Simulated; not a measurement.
Nudged elastic band of TaHBrCl5

The run: nudged elastic band of TaHBrCl5. Method and program: RHF/def2-SVP.

It belongs to a series of runs on one base structure; here: band between the two ends. Figures and captions count atoms from 1; the log counts them from 0 in places.

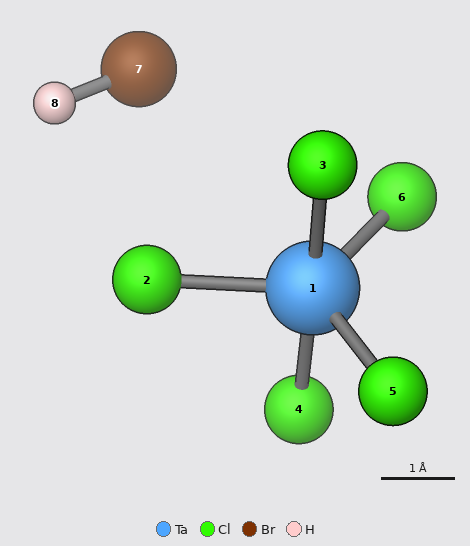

Fig. 1: The starting structure (ball-and-stick view, seen at a tilt; atoms are numbered from 1 in the order of the input). Sticks mark near contacts. Bond lengths as drawn: Br–H 1.41 Å and Cl–Ta 2.29 to 2.35 Å.

## Input
```yaml
crystal:
  periodic: [false, false, false]
  atoms:
    - { symbol: Ta, position_ang: [-0.298489, 0.453122, -0.004677] }
    - { symbol: Cl, position_ang: [1.986995, 0.525829, 0.298987] }
    - { symbol: Cl, position_ang: [-0.587376, 0.924876, 2.274347] }
    - { symbol: Cl, position_ang: [0.043806, -0.039384, -2.271848] }
    - { symbol: Cl, position_ang: [-1.410251, 2.378972, -0.565635] }
    - { symbol: Cl, position_ang: [-1.528223, -1.469246, 0.234437] }
    - { symbol: Br, position_ang: [2.110096, -3.634786, 1.179644] }
    - { symbol: H, position_ang: [3.269242, -2.834584, 1.179844] }
basis:
  gaussian: { orbitals: def2-SVP }
hamiltonian:
  xc: hf
neb:
  order_check: false
  images: 9
  f_tol: 0.05
  max_iterations: 60
  final_atoms:
    - { symbol: Ta, position_ang: [-0.6542249, -0.37515705, 0.11871458] }
    - { symbol: Cl, position_ang: [3.90512237, -0.02130156, 0.67502482] }
    - { symbol: Cl, position_ang: [0.06162004, 0.53033714, 2.10290082] }
    - { symbol: Cl, position_ang: [0.59666571, -0.28916129, -1.80402078] }
    - { symbol: Cl, position_ang: [-1.64609811, 1.66869749, -0.44566432] }
    - { symbol: Cl, position_ang: [-2.70209425, -1.40447313, 0.05402924] }
    - { symbol: Br, position_ang: [0.44170715, -2.57128703, 0.72962215] }
    - { symbol: H, position_ang: [3.58310199, -1.23285557, 0.8944925] }
  initial_path:
    images:
      - { positions_ang: [[-0.298489, 0.453122, -0.004677], [1.986995, 0.525829, 0.298987], [-0.587376, 0.924876, 2.274347], [0.043806, -0.039384, -2.271848], [-1.410251, 2.378972, -0.565635], [-1.528223, -1.469246, 0.234437], [2.110096, -3.634786, 1.179644], [3.269242, -2.834584, 1.179844]] }
      - { positions_ang: [[-0.23652443, 0.36255012, -0.00701742], [2.15572228, 0.41369024, 0.24635863], [-0.47667147, 0.74880969, 2.3100397], [0.046349, -0.04031105, -2.31459214], [-1.36740332, 2.33400494, -0.46792822], [-1.4727193, -1.59996556, 0.18726967], [1.86482365, -3.37853502, 1.25035277], [3.07222359, -2.53544436, 1.12061602]] }
      - { positions_ang: [[-0.17455987, 0.27197825, -0.00935785], [2.32444955, 0.30155148, 0.19373026], [-0.36596694, 0.57274338, 2.34573239], [0.048892, -0.04123809, -2.35733628], [-1.32455563, 2.28903787, -0.37022144], [-1.4172156, -1.73068512, 0.14010234], [1.61955129, -3.12228404, 1.32106154], [2.87520519, -2.23630472, 1.06138804]] }
      - { positions_ang: [[-0.1125953, 0.18140637, -0.01169827], [2.49317683, 0.18941272, 0.14110188], [-0.2552624, 0.39667707, 2.38142509], [0.051435, -0.04216514, -2.40008042], [-1.28170795, 2.24407081, -0.27251465], [-1.36171189, -1.86140469, 0.09293501], [1.37427894, -2.86603306, 1.39177031], [2.67818678, -1.93716508, 1.00216006]] }
      - { positions_ang: [[-0.05063074, 0.09083449, -0.01403869], [2.66190411, 0.07727395, 0.08847351], [-0.14455787, 0.22061077, 2.41711778], [0.053978, -0.04309218, -2.44282456], [-1.23886027, 2.19910374, -0.17480787], [-1.30620819, -1.99212425, 0.04576768], [1.12900659, -2.60978208, 1.46247908], [2.48116838, -1.63802544, 0.94293207]] }
      - { positions_ang: [[0.01133383, 0.00026261, -0.01637911], [2.83063138, -0.03486481, 0.03584514], [-0.03385334, 0.04454446, 2.45281048], [0.056521, -0.04401923, -2.4855687], [-1.19601259, 2.15413668, -0.07710109], [-1.25070449, -2.12284381, -0.00139965], [0.88373423, -2.3535311, 1.53318785], [2.28414997, -1.3388858, 0.88370409]] }
      - { positions_ang: [[-0.12177792, -0.07482132, 0.01063963], [3.04552958, -0.03215216, 0.16368107], [-0.01475866, 0.14170299, 2.38282855], [0.16454994, -0.09304764, -2.34925912], [-1.28602969, 2.05704884, -0.15081374], [-1.54098244, -1.97916968, 0.00968612], [0.79532882, -2.39708229, 1.37247471], [2.54394038, -1.31767976, 0.88586177]] }
      - { positions_ang: [[-0.25488966, -0.14990525, 0.03765836], [3.26042778, -0.02943951, 0.29151701], [0.00433601, 0.23886153, 2.31284662], [0.27257888, -0.14207605, -2.21294953], [-1.3760468, 1.959961, -0.22452638], [-1.83126039, -1.83549554, 0.0207719], [0.7069234, -2.44063347, 1.21176157], [2.80373078, -1.29647371, 0.88801945]] }
      - { positions_ang: [[-0.38800141, -0.22498918, 0.0646771], [3.47532597, -0.02672686, 0.41935294], [0.02343069, 0.33602007, 2.24286468], [0.38060783, -0.19110446, -2.07663995], [-1.4660639, 1.86287317, -0.29823903], [-2.12153835, -1.6918214, 0.03185768], [0.61851799, -2.48418466, 1.05104843], [3.06352118, -1.27526766, 0.89017714]] }
      - { positions_ang: [[-0.52111316, -0.30007312, 0.09169584], [3.69022417, -0.02401421, 0.54718888], [0.04252537, 0.4331786, 2.17288275], [0.48863677, -0.24013288, -1.94033036], [-1.55608101, 1.76578533, -0.37195168], [-2.4118163, -1.54814727, 0.04294346], [0.53011257, -2.52773584, 0.89033529], [3.32331159, -1.25406162, 0.89233482]] }
      - { positions_ang: [[-0.6542249, -0.37515705, 0.11871458], [3.90512237, -0.02130156, 0.67502482], [0.06162004, 0.53033714, 2.10290082], [0.59666571, -0.28916129, -1.80402078], [-1.64609811, 1.66869749, -0.44566432], [-2.70209425, -1.40447313, 0.05402924], [0.44170715, -2.57128703, 0.72962215], [3.58310199, -1.23285557, 0.8944925]] }
```

Launched with:
```bash
dft run input.yaml --threads 4 --pin off --max-ram 5120MiB --backend cpu --events-out ev --progress --plain --runs-dir out
```

## The program's output
```
Engine: dft, aarch64-unknown-linux-gnu
Functional definition: HF
  exchange = exact_x
  correlation = 0
1592 factors; integrals over basis functions are off by at most 3.1e-4 eV
mean field evaluation 1: about -134040.2348 eV, gradient 4.7e1 eV
mean field evaluation 2: about -134040.4448 eV, gradient 4.7e1 eV
mean field evaluation 4: about -134046.8423 eV, gradient 2.8e0 eV
mean field evaluation 8: about -134046.9057 eV, gradient 3.9e-1 eV
mean field -134046.90702735 eV, -4926.1329729981 hartree, gradient 1.5e-5 eV, S^2 0.000000; 0 other end points of the search recorded, 0 dependent functions left out
the calculation of the forces begins
reference -134046.90702735 eV, -4926.1329729981 hartree; 67, 67 occupied and 92, 92 virtual orbitals, 1592 factors
1594 factors; integrals over basis functions are off by at most 7.2e-4 eV
mean field evaluation 16: about -134040.2936 eV, gradient 4.7e1 eV
mean field -134046.79051637 eV, -4926.1286912987 hartree, gradient 1.7e-5 eV, S^2 0.000000; 0 other end points of the search recorded, 0 dependent functions left out
[... from here on the field's lines of each further geometry are left out, up to the last ...]
NEB iter   1: max|band force component| = 5.088e0 eV/Å  barrier→ = 5.8543 eV  barrier← = 5.7377 eV  Δτ_max = 0.2000 Å  (590 SCF iters)
NEB iter   2: max|band force component| = 2.695e0 eV/Å  barrier→ = 3.7654 eV  barrier← = 3.6489 eV  Δτ_max = 0.1969 Å  (397 SCF iters)
NEB iter   3: max|band force component| = 2.162e0 eV/Å  barrier→ = 2.9076 eV  barrier← = 2.7911 eV  Δτ_max = 0.1997 Å  (368 SCF iters)
NEB iter   4: max|band force component| = 1.915e0 eV/Å  barrier→ = 1.9611 eV  barrier← = 1.8446 eV  Δτ_max = 0.2000 Å  (361 SCF iters)
NEB iter   5: max|band force component| = 2.389e0 eV/Å  barrier→ = 1.8433 eV  barrier← = 1.7268 eV  Δτ_max = 0.1016 Å  (365 SCF iters)
NEB iter   6: max|band force component| = 8.349e-1 eV/Å  barrier→ = 1.3523 eV  barrier← = 1.2358 eV  Δτ_max = 0.2000 Å  (363 SCF iters)
NEB iter   7: max|band force component| = 5.742e-1 eV/Å  barrier→ = 1.1764 eV  barrier← = 1.0599 eV  Δτ_max = 0.2000 Å  (361 SCF iters)
NEB iter   8: max|band force component| = 1.047e0 eV/Å  barrier→ = 0.9877 eV  barrier← = 0.8712 eV  Δτ_max = 0.1005 Å  (355 SCF iters)
NEB iter   9: max|band force component| = 6.301e-1 eV/Å  barrier→ = 0.8680 eV  barrier← = 0.7515 eV  Δτ_max = 0.1012 Å  (361 SCF iters)
NEB iter  10: max|band force component| = 5.046e-1 eV/Å  barrier→ = 0.7641 eV  barrier← = 0.6476 eV  Δτ_max = 0.1016 Å  (363 SCF iters)
NEB iter  11: max|band force component| = 1.318e0 eV/Å  barrier→ = 0.7591 eV  barrier← = 0.6426 eV  CI = image 5  Δτ_max = 0.1020 Å  (362 SCF iters)
NEB iter  12: max|band force component| = 1.072e0 eV/Å  barrier→ = 0.9353 eV  barrier← = 0.8188 eV  CI = image 5  Δτ_max = 0.2000 Å  (361 SCF iters)
NEB iter  13: max|band force component| = 8.125e-1 eV/Å  barrier→ = 1.1413 eV  barrier← = 1.0248 eV  CI = image 5  Δτ_max = 0.1991 Å  (359 SCF iters)
NEB iter  14: max|band force component| = 4.466e-1 eV/Å  barrier→ = 1.1406 eV  barrier← = 1.0241 eV  CI = image 5  Δτ_max = 0.0910 Å  (367 SCF iters)
NEB iter  15: max|band force component| = 2.510e-1 eV/Å  barrier→ = 1.1259 eV  barrier← = 1.0094 eV  CI = image 5  Δτ_max = 0.0491 Å  (365 SCF iters)
NEB iter  16: max|band force component| = 1.372e-1 eV/Å  barrier→ = 1.1158 eV  barrier← = 0.9993 eV  CI = image 5  Δτ_max = 0.0369 Å  (366 SCF iters)
NEB iter  17: max|band force component| = 1.013e-1 eV/Å  barrier→ = 1.1125 eV  barrier← = 0.9960 eV  CI = image 5  Δτ_max = 0.0202 Å  (368 SCF iters)
NEB iter  18: max|band force component| = 6.365e-2 eV/Å  barrier→ = 1.1112 eV  barrier← = 0.9947 eV  CI = image 5  Δτ_max = 0.1011 Å  (350 SCF iters)
NEB iter  19: max|band force component| = 9.157e-2 eV/Å  barrier→ = 1.1107 eV  barrier← = 0.9942 eV  CI = image 5  Δτ_max = 0.0508 Å  (368 SCF iters)
the calculation of the forces begins
reference -134046.77931794 eV, -4926.1282797640 hartree; 67, 67 occupied and 92, 92 virtual orbitals, 1593 factors
1595 factors; integrals over basis functions are off by at most 1.3e-3 eV
mean field -134045.79649249 eV, -4926.0921615946 hartree, gradient 1.6e-5 eV, S^2 0.000000; 1 other end points of the search recorded, 0 dependent functions left out
the calculation of the forces begins
reference -134045.79649249 eV, -4926.0921615946 hartree; 67, 67 occupied and 92, 92 virtual orbitals, 1595 factors
NEB iter  20: max|band force component| = 3.990e-2 eV/Å  barrier→ = 1.1105 eV  barrier← = 0.9940 eV  CI = image 5  Δτ_max = 0.0000 Å  (697 SCF iters)
```

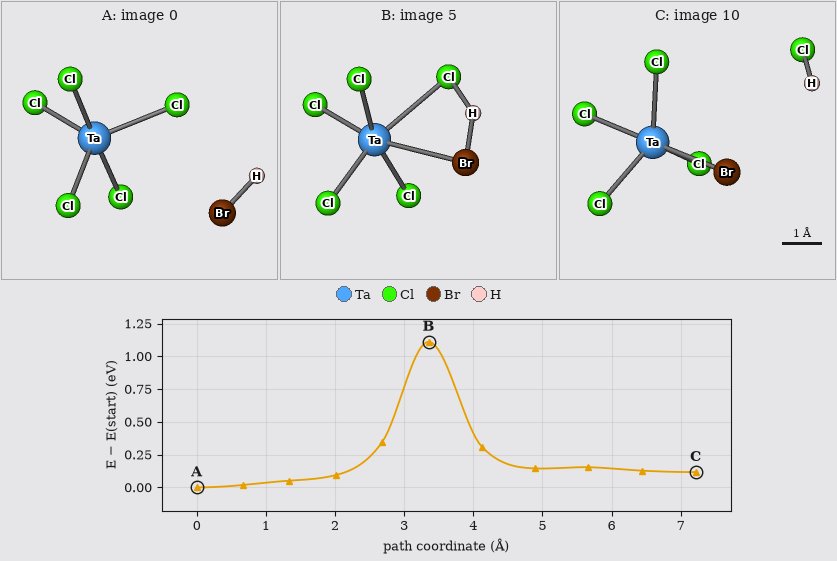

Fig. 2: Images of the last band (counted from 0; ball-and-stick, seen at a tilt) above the energy along the path; the line is a cubic interpolation that uses the forces. The highest image is number 5, 1.111 eV above the start and 0.994 eV above the end (the climbing image); the end lies 0.117 eV above the start. The path is 7.22 Å long. The band converged in 20 iterations.

```
Total energy: -134045.79649249 eV, -4926.0921615946 hartree
Atom 0 at    -0.095888    -0.249791     0.176979 Å, force    -0.011295    -0.021896     0.009804 eV/Å
Atom 1 at     2.419935     0.447566     0.386792 Å, force     0.005282    -0.007178     0.002329 eV/Å
Atom 2 at    -0.172996     0.087113     2.484134 Å, force     0.004546     0.000016    -0.002954 eV/Å
Atom 3 at     0.444308    -0.769565    -2.031678 Å, force    -0.002180    -0.003257    -0.006614 eV/Å
Atom 4 at    -0.801435     1.859890    -0.320740 Å, force    -0.004882     0.014908    -0.001377 eV/Å
Atom 5 at    -2.043644    -1.441081     0.138801 Å, force     0.010813     0.006485    -0.003814 eV/Å
Atom 6 at     1.459812    -2.521766     0.818519 Å, force     0.002169     0.002144    -0.000231 eV/Å
Atom 7 at     2.375709    -1.107567     0.672293 Å, force    -0.004453     0.008779     0.002857 eV/Å
Dipole moment:    -0.025515     0.016876    -0.007751 e Å
this run last wrote the band of iteration 20 to [file]
```

## The last band as extended XYZ (Å, eV, eV/Å)
```
8
Properties=species:S:1:pos:R:3:forces:R:3 image=0 energy=-134046.90703
Ta   -0.2985    0.4531   -0.0047    0.0107   0.0122   0.0078
Cl    1.9870    0.5258    0.2990   -0.0018  -0.0022  -0.0048
Cl   -0.5874    0.9249    2.2743   -0.0004  -0.0027  -0.0015
Cl    0.0438   -0.0394   -2.2718   -0.0026  -0.0007   0.0090
Cl   -1.4103    2.3790   -0.5656   -0.0022   0.0054  -0.0067
Cl   -1.5282   -1.4692    0.2344   -0.0068  -0.0109  -0.0045
Br    2.1101   -3.6348    1.1796    0.0188   0.0119   0.0003
H     3.2692   -2.8346    1.1798   -0.0157  -0.0130   0.0004
8
Properties=species:S:1:pos:R:3:forces:R:3 image=1 energy=-134046.88825
Ta   -0.2291    0.3518    0.0234   -0.0152   0.0232  -0.0043
Cl    2.0650    0.5536    0.2885    0.0041  -0.0126   0.0019
Cl   -0.4512    0.7058    2.3300   -0.0121   0.0202  -0.0072
Cl    0.1547   -0.2365   -2.2123   -0.0107   0.0209  -0.0068
Cl   -1.2979    2.2896   -0.5212   -0.0015  -0.0042   0.0012
Cl   -1.6225   -1.4736    0.2167    0.0092  -0.0101   0.0032
Br    1.9182   -3.3618    1.0701    0.0201  -0.0179   0.0086
H     3.0486   -2.5241    1.1300    0.0061  -0.0195   0.0034
8
Properties=species:S:1:pos:R:3:forces:R:3 image=2 energy=-134046.85558
Ta   -0.1742    0.2719    0.0436    0.0062   0.0112   0.0012
Cl    2.1050    0.7335    0.2712   -0.0116  -0.0040  -0.0001
Cl   -0.3166    0.4378    2.3724   -0.0079   0.0142   0.0026
Cl    0.3200   -0.4965   -2.1091   -0.0062   0.0103  -0.0121
Cl   -1.2199    2.2023   -0.5072   -0.0034   0.0027  -0.0014
Cl   -1.7866   -1.3948    0.1623    0.0030  -0.0063   0.0012
Br    1.7225   -3.0824    1.0197    0.0230  -0.0028   0.0046
H     2.9355   -2.3669    1.0721   -0.0030  -0.0253   0.0039
8
Properties=species:S:1:pos:R:3:forces:R:3 image=3 energy=-134046.81313
Ta   -0.1090    0.1454    0.0811   -0.0117   0.0385  -0.0092
Cl    2.1544    0.7610    0.2823   -0.0242   0.0275  -0.0105
Cl   -0.2202    0.2250    2.4133   -0.0061   0.0168  -0.0077
Cl    0.4307   -0.7206   -2.0205   -0.0047   0.0187  -0.0019
Cl   -1.0834    2.1035   -0.4795   -0.0396   0.0241  -0.0110
Cl   -1.9056   -1.3399    0.1335    0.0100   0.0058   0.0017
Br    1.5863   -2.8453    0.9676    0.0311  -0.0369   0.0112
H     2.7326   -2.0244    0.9472    0.0451  -0.0946   0.0273
8
Properties=species:S:1:pos:R:3:forces:R:3 image=4 energy=-134046.56090
Ta   -0.0565   -0.0292    0.1306    0.0636   0.2533  -0.0512
Cl    2.2446    0.6428    0.3164   -0.2293   0.2513  -0.0765
Cl   -0.1894    0.1232    2.4604    0.0001   0.0027  -0.0052
Cl    0.4487   -0.8019   -2.0186   -0.0164  -0.0008   0.0096
Cl   -0.9135    1.9819   -0.4077   -0.1785   0.1365  -0.0522
Cl   -1.9564   -1.3810    0.1420    0.1039   0.0266   0.0011
Br    1.5266   -2.6410    0.8945    0.1254  -0.1217   0.0418
H     2.4816   -1.5900    0.8075    0.1311  -0.5478   0.1325
8
Properties=species:S:1:pos:R:3:forces:R:3 image=5 energy=-134045.79649
Ta   -0.0959   -0.2498    0.1770   -0.0113  -0.0219   0.0098
Cl    2.4199    0.4476    0.3868    0.0053  -0.0072   0.0023
Cl   -0.1730    0.0871    2.4841    0.0045   0.0000  -0.0030
Cl    0.4443   -0.7696   -2.0317   -0.0022  -0.0033  -0.0066
Cl   -0.8014    1.8599   -0.3207   -0.0049   0.0149  -0.0014
Cl   -2.0436   -1.4411    0.1388    0.0108   0.0065  -0.0038
Br    1.4598   -2.5218    0.8185    0.0022   0.0021  -0.0002
H     2.3757   -1.1076    0.6723   -0.0045   0.0088   0.0029
8
Properties=species:S:1:pos:R:3:forces:R:3 image=6 energy=-134046.59649
Ta   -0.2224   -0.4646    0.2050   -0.1154  -0.1714   0.0083
Cl    2.6064    0.4635    0.3971    0.1321  -0.0048   0.0342
Cl   -0.1705    0.0546    2.4839    0.0034  -0.0051  -0.0093
Cl    0.4230   -0.7601   -2.0226   -0.0149  -0.0141  -0.0014
Cl   -0.6738    1.7743   -0.2623    0.0642  -0.0797   0.0306
Cl   -2.2785   -1.3811    0.1027   -0.1516   0.0161  -0.0269
Br    1.1058   -2.5996    0.7641   -0.2400  -0.0353  -0.0199
H     2.7958   -0.7822    0.6572    0.3222   0.2943  -0.0156
8
Properties=species:S:1:pos:R:3:forces:R:3 image=7 energy=-134046.76219
Ta   -0.3934   -0.5485    0.1950    0.0011  -0.0046   0.0011
Cl    2.8428    0.5156    0.4245    0.0147  -0.0052   0.0033
Cl   -0.2878   -0.0053    2.4648   -0.0036  -0.0054  -0.0014
Cl    0.3095   -0.8527   -2.0122   -0.0064  -0.0006   0.0005
Cl   -0.5309    1.7330   -0.2546   -0.0004  -0.0012  -0.0018
Cl   -2.5368   -1.2444    0.0411   -0.0083   0.0024  -0.0021
Br    0.8551   -2.6629    0.7606   -0.0106  -0.0041   0.0022
H     3.3272   -0.6299    0.7060    0.0135   0.0188  -0.0018
8
Properties=species:S:1:pos:R:3:forces:R:3 image=8 energy=-134046.75300
Ta   -0.5161   -0.5231    0.1697   -0.0075   0.0081   0.0299
Cl    3.2303    0.4222    0.4595    0.0255   0.0100  -0.0001
Cl   -0.0702    0.1331    2.3511   -0.0086  -0.0094  -0.0065
Cl    0.4587   -0.7062   -1.9254    0.0052  -0.0057  -0.0210
Cl   -0.9044    1.7294   -0.3175   -0.0044   0.0006  -0.0030
Cl   -2.6609   -1.2379    0.0418   -0.0029   0.0007   0.0005
Br    0.5440   -2.7408    0.7383   -0.0053  -0.0044   0.0004
H     3.5044   -0.7719    0.8076   -0.0020   0.0001  -0.0002
8
Properties=species:S:1:pos:R:3:forces:R:3 image=9 energy=-134046.77932
Ta   -0.6201   -0.4762    0.1471   -0.0104   0.0015  -0.0017
Cl    3.6640    0.2878    0.5329    0.0161  -0.0041   0.0031
Cl    0.0802    0.2795    2.2071    0.0055   0.0064  -0.0054
Cl    0.5718   -0.5297   -1.8216    0.0061   0.0061   0.0045
Cl   -1.2985    1.7034   -0.3719   -0.0187  -0.0018  -0.0013
Cl   -2.7605   -1.2639    0.0410   -0.0014  -0.0034   0.0011
Br    0.3002   -2.7568    0.7202   -0.0043  -0.0002  -0.0017
H     3.6486   -0.9393    0.8703    0.0072  -0.0046   0.0015
8
Properties=species:S:1:pos:R:3:forces:R:3 image=10 energy=-134046.79052
Ta   -0.6542   -0.3752    0.1187    0.0002  -0.0013   0.0002
Cl    3.9051   -0.0213    0.6750    0.0007  -0.0007   0.0003
Cl    0.0616    0.5303    2.1029   -0.0003   0.0008   0.0003
Cl    0.5967   -0.2892   -1.8040   -0.0001   0.0006  -0.0004
Cl   -1.6461    1.6687   -0.4457   -0.0002  -0.0009   0.0001
Cl   -2.7021   -1.4045    0.0540    0.0003   0.0000  -0.0001
Br    0.4417   -2.5713    0.7296   -0.0004   0.0017  -0.0003
H     3.5831   -1.2329    0.8945   -0.0001  -0.0002  -0.0003
```

## Summary

| quantity | value |
| --- | --- |
| outcome | converged |
| highest image above the start | 1.111 eV |
| highest image above the end | 0.994 eV |
| hardware | 4 threads of Arm Neoverse V2, 24 GiB of memory available, shared host |
| wall time | 8.2 min (CPU time 31 min) |
| peak memory | 0.64 GiB |

## Remarks

Whether the highest image is a saddle point, and of what order, was not checked.
